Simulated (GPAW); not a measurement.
**Property calculation of GaCl₂**

System: GaCl₂, multiplicity 2.
Method: PBE/real-space grid, UKS, scalar-relativistic datasets (GPAW 26.7.0).

The geometry comes from this level: GFN2-xTB.

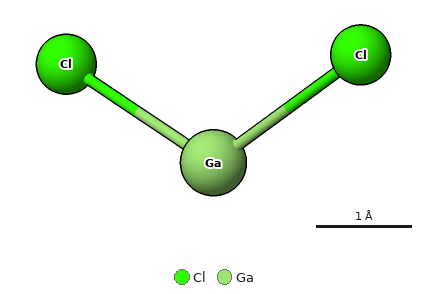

**Figure 1.** The structure as given in the input (ball-and-stick view, seen at a tilt). Sticks mark near contacts.

The input (mol.py)
```python
import numpy as np
from ase import Atoms
from ase.units import Debye
from gpaw import GPAW

# Structure
system = Atoms(['Cl', 'Ga', 'Cl'],
    positions=[[  0.525710,   1.777770,   0.471790],
               [ -0.632720,   0.127260,  -0.329870],
               [  0.107000,  -1.905030,  -0.141920]])
system.center(vacuum=4.5)
system.set_initial_magnetic_moments([0.333333, 0.333333, 0.333333])

# DFT calculator
calc = GPAW(mode='fd',
            xc='PBE',
            h=0.18,
            maxiter=150,
            symmetry='off',
            occupations={'name': 'fermi-dirac', 'width': 0.0, 'fixmagmom': True},
            txt='-')
system.calc = calc

energy = system.get_potential_energy()
print(f'Energy = {energy:.5f} eV')
forces = system.get_forces()
print('Forces (eV/Ang)')
for symbol, f in zip(system.symbols, forces):
    print(f'{symbol:2} {f[0]:9.4f} {f[1]:9.4f} {f[2]:9.4f}')
dipole = system.get_dipole_moment() / Debye
print(f'Dipole: {np.linalg.norm(dipole):.3f} D')
print('Moments:', system.get_magnetic_moments().round(3))
```

Launch command:
```bash
python3 mol.py
```

Log
```
__  _  _
 | _ |_)|_||  |
 |__||  | ||/\| - 26.7.0

units:  Angstrom and eV
cores:  1
OpenMP: False

Versions:
  Python: 3.12.14
  ASE:    3.29.0
  Numpy:  2.5.5
  Scipy:  1.18.1
  Libxc:  7.0.0

        _gpaw.cpython-312-aarch64-linux-gnu.so

Input parameters:
  mode=FD(),
  h=0.18,
  maxiter=150,
  occupations=Occupations(name='fermi-dirac', width=0.0, fixmagmom=True),
  symmetry=Symmetry(point_group=False, time_reversal=False),
  xc=XC(name='PBE')

Diagonalizing LCAO Hamiltonian
Converting LCAO to fd mode
         .------------------------.
        /|                        |
       / |                        |
      /  |                        |
     /   |                        |
    /    |                        |
   /     |                        |
  /      |                        |
 *       |          Cl            |
 |       |                        |
 |       |      Ga                |
 |       |       Cl               |
 |       .------------------------.
 |      /                        /
 |     /                        /
 |    /                        /
 |   /                        /
 |  /                        /
 | /                        /
 |/                        /
 *------------------------*

Atoms  # Å, Bohr magnetons
|   | symbol |        x |        y |        z |    initial magnetic moments |
|---|--------|----------|----------|----------|-----------------------------|
| 0 |     Cl | 5.658430 | 8.182800 | 5.301660 | ( 0.0000,  0.0000,  0.3333) |
| 1 |     Ga | 4.500000 | 6.532290 | 4.500000 | ( 0.0000,  0.0000,  0.3333) |
| 2 |     Cl | 5.239720 | 4.500000 | 4.687950 | ( 0.0000,  0.0000,  0.3333) |

Unit cell  # Å
| periodic |         x |         y |        z |   lengths |    angles |
|----------|-----------|-----------|----------|-----------|-----------|
|       no | 10.158430 |  0.000000 | 0.000000 | 10.158430 | 90.000000 |
|       no |  0.000000 | 12.682800 | 0.000000 | 12.682800 | 90.000000 |
|       no |  0.000000 |  0.000000 | 9.801660 |  9.801660 | 90.000000 |

Number of symmetries: 1
Symmetry operations  # r_c * U_cc + t_c -> r_c
|   | kind |            matrix            |
|---|------|------------------------------|
| 0 |  E   |  1, 0, 0,  0, 1, 0,  0, 0, 1 |

BZ-sampling:
  Number of BZ points: 1
  Number of IBZ points: 1

  Monkhorst-Pack size: [1, 1, 1]
  Monkhorst-Pack shift: [0, 0, 0]

K-points  # in reciprocal-cell coordinates
|   |                                coordinates |     weight |
|---|--------------------------------------------|------------|
| 0 | (  0.00000000,   0.00000000,   0.00000000) | 1.00000000 |

Uniform wave function grid shape: (np.int64(55), np.int64(71), np.int64(55))
Spin-components: 2 (collinear spins)
Bands:           12
Projectors:      15
Spin-degeneracy: 1
Datatype:        float64

  Storage: CPU
  Wave functions: 41_236_800 bytes (41_236_800 per core)

Parallelization:
  kpt:    1
  domain: 1
  band:   1

Density:
  Valence electrons: 17.0
  Components: 2
  Grid points: [56 72 56]
  Charge: 0.0  # |e|

Potential:
  Grid points: [56 72 56]

species:
  Cl:
    name:    Chlorine
    Z:       17.0
    valence: 7
    core:    10
    charge:  0.0  # [|e|]
    file:    Cl.PBE.gz
    compensation charges:
      type: gauss
      rc: 0.25  # [Å]
      lmax: 2
    cutoffs:
      filter: 1.40  # [Å]
      core: 1.49  # [Å]
    projectors
    | kind |    occ | energy [eV] | rcut [Å] |
    |------|--------|-------------|----------|
    |   3s |  2.000 |     -20.689 |    0.794 |
    |   3p |  5.000 |      -8.594 |    0.794 |
    |    s |        |       6.523 |    0.794 |
    |    p |        |      18.617 |    0.794 |
    |    d |        |       0.000 |    0.794 |

    Using partial waves for Cl as LCAO basis

  Ga:
    name:    Gallium
    Z:       31.0
    valence: 3
    core:    28
    charge:  0.0  # [|e|]
    file:    Ga.PBE.gz
    compensation charges:
      type: gauss
      rc: 0.37  # [Å]
      lmax: 2
    cutoffs:
      filter: 2.06  # [Å]
      core: 4.17  # [Å]
    projectors
    | kind |    occ | energy [eV] | rcut [Å] |
    |------|--------|-------------|----------|
    |   4s |  2.000 |      -8.945 |    1.164 |
    |   4p |  1.000 |      -2.580 |    1.164 |
    |    s |        |      18.266 |    1.164 |
    |    p |        |      24.631 |    1.164 |
    |    d |        |       0.000 |    1.164 |

    Using partial waves for Ga as LCAO basis

Reference energy: -77994.570320  # eV

eigensolver:
  PPCG
  Converge bands: occupied
  niter=2

density mixing:
  MSR1-Mixer
  Pratt-step length: 0.05
  Maximum mixing coefficient: 0.75
  Old densities: 10
  SVD Regularization: 0.005
  Good broyden scale: 1.0
  Trust region scale: 1.0
  Backstep threshold: 4.0
  History deletion threshold: 6.0
  Fourier metric: weight=20.0, sigma=0.015

occupation numbers:
  Fixed magnetic moment: 1.000
  # Zero width

FastPoissonSolver using
    Stencil: 6*3+1=19 point O(h^6) finite-difference Laplacian
    FFT axes: []
    FST axes: [np.int64(0), np.int64(2), np.int64(1)]

xc functional:
  name: PBE with 2 nearest neighbor stencil
interpolation: tri-quintic # 5. degree polynomial

Initialization done in: 1.987 s

convergence criteria:
- Maximum [total energy] change in last 3 cyles: 0.0005 eV / valence electron
- Maximum integral of absolute [dens]ity change: 0.0001 electrons / valence electron
- Maximum integral of absolute [eigenst]ate change: 4e-08 eV^2 / valence electron
maximum number of iterations: 150

SCF iterations
|iter     |     time |      energy | eigst |  dens |  magmom |
|---------|----------|-------------|-------|-------|---------|
|iter:   1| 00:00:03 |   -8.230105 | +0.40 |       |  +0.9854|
|iter:   2| 00:00:05 |   -8.161860 | -0.39 | -0.81 |  +0.9862|
|iter:   3| 00:00:07 |   -7.880668 | -0.03 | -0.85 |  +0.9945|
|iter:   4| 00:00:09 |   -7.878582 | -0.90 | -1.25 |  +0.9972|
|iter:   5| 00:00:11 |   -7.886903c| -1.17 | -1.54 |  +0.9993|
|iter:   6| 00:00:13 |   -7.888453 | -2.02 | -2.04 |  +0.9999|
|iter:   7| 00:00:15 |   -7.888526c| -3.06 | -2.62 |  +1.0000|
|iter:   8| 00:00:17 |   -7.888560c| -3.43 | -3.10 |  +1.0000|
|iter:   9| 00:00:19 |   -7.888554c| -4.19 | -3.34 |  +1.0000|
|iter:  10| 00:00:21 |   -7.888556c| -4.70 | -3.91 |  +1.0000|
|iter:  11| 00:00:23 |   -7.888555c| -5.68 | -4.08c|  +1.0000|
|iter:  12| 00:00:25 |   -7.888555c| -5.92 | -4.46c|  +1.0000|
|iter:  13| 00:00:27 |   -7.888555c| -6.79 | -4.72c|  +1.0000|
|iter:  14| 00:00:28 |   -7.888555c| -7.32 | -5.23c|  +1.0000|
|iter:  15| 00:00:30 |   -7.888555c| -7.58c| -5.54c|  +1.0000|

Converged in 15 steps
SCF loop duration: 27.838 s (1.856 s/step)
Energy contributions relative to reference atoms: (reference = -77994.570320)

Energy contributions:
  Kinetic:          15.524578
  Coulomb:         -15.035948
  Zero:              0.347106
  External:          0.000000
  Xc:               -8.724291
  Entropy:           0.000000
  Spinorbit:         0.000000
  ----------------------------
  Free energy:      -7.888555
  Extrapolated:     -7.888555

dipole moment: (-0.308402, 0.061570, -0.161726)  # |e|*Ang

Total magnetic moment: (0.000000, 0.000000, 0.999999)

Local magnetic moments
|        x |        y |        z |
|----------|----------|----------|
| 0.000000 | 0.000000 | 0.092012 |  # Cl   0
| 0.000000 | 0.000000 | 0.267941 |  # Ga   1
| 0.000000 | 0.000000 | 0.092092 |  # Cl   2

Fermi levels: -6.085, -5.123
Eigenvalues  # (at kpt = [0.000, 0.000, 0.000])
| band index |      eig [eV] | occ [0-1] |      eig [eV] | occ [0-1] |
|------------|---------------|-----------|---------------|-----------|
|          0 |       -20.676 |     1.000 |       -20.477 |     1.000 |
|          1 |       -20.402 |     1.000 |       -20.199 |     1.000 |
|          2 |       -11.752 |     1.000 |       -11.409 |     1.000 |
|          3 |        -9.603 |     1.000 |        -9.279 |     1.000 |
|          4 |        -8.448 |     1.000 |        -8.359 |     1.000 |
|          5 |        -8.447 |     1.000 |        -8.290 |     1.000 |
|          6 |        -8.052 |     1.000 |        -7.983 |     1.000 |
|          7 |        -7.908 |     1.000 |        -7.825 |     1.000 |
|          8 |        -6.085 |     1.000 |        -5.123 |     0.000 |
|          9 |        -2.727 |     0.000 |        -2.195 |     0.000 |
|         10 |        -0.955 |     0.000 |        -0.567 |     0.000 |
|         11 |        -0.187 |     0.000 |         0.131 |     0.000 |

Gap: 1.740 eV
Transition (v -> c):
  (s=1, k=0, n=7, [0.00, 0.00, 0.00]) -> (s=0, k=0, n=8, [0.00, 0.00, 0.00])
No difference between direct/indirect transitions
vacuum-level: 0.000  # V
Energy = -7.88856 eV

Forces  # eV/Ang
|        x |        y |        z |
|----------|----------|----------|
|  0.25746 |  0.38607 |  0.18702 |  # Cl   0
| -0.42898 |  0.07158 | -0.22320 |  # Ga   1
|  0.17599 | -0.45977 |  0.05239 |  # Cl   2

Force computation time: 0.102  # s
Forces (eV/Ang)
Cl    0.2575    0.3861    0.1870
Ga   -0.4290    0.0716   -0.2232
Cl    0.1760   -0.4598    0.0524
Dipole: 1.699 D
Moments: [0.092 0.268 0.092]
```

Results in brief

| quantity | value |
| --- | --- |
| outcome | converged |
| energy relative to the program's reference atoms | −7.8886 eV |
| largest force | 0.500 eV/Å |
| dipole moment | 1.70 D |
| hardware | 1 thread of Arm Neoverse V1, 24 GiB of memory available, shared host |
| wall time | 31 s |
| peak memory | 0.77 GiB |
